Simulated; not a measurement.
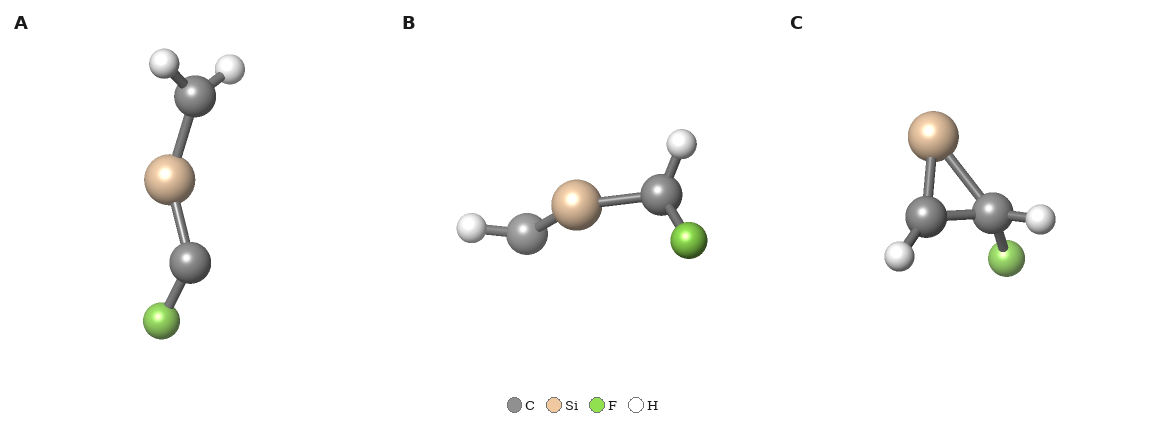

3 stationary structures of one formula. State: charge −1, singlet. Geometries: PBE-D4/def2-SVPD. Electronic energies: PBE-D4/def2-SVPD, without zero-point energy. No frequency run is at hand to confirm each as a minimum.

### Which structure is the most stable?

C is lowest (C1); A lies 53.8 kcal/mol above it, B lies 55.2 kcal/mol above it (C1).

Cost: 3 timed runs behind this (inputs of 6 atoms) needed 19 to 84 s of wall time each, on 2 threads of Intel Xeon Platinum 8259CL. The hosts were shared, and the program was a development build.
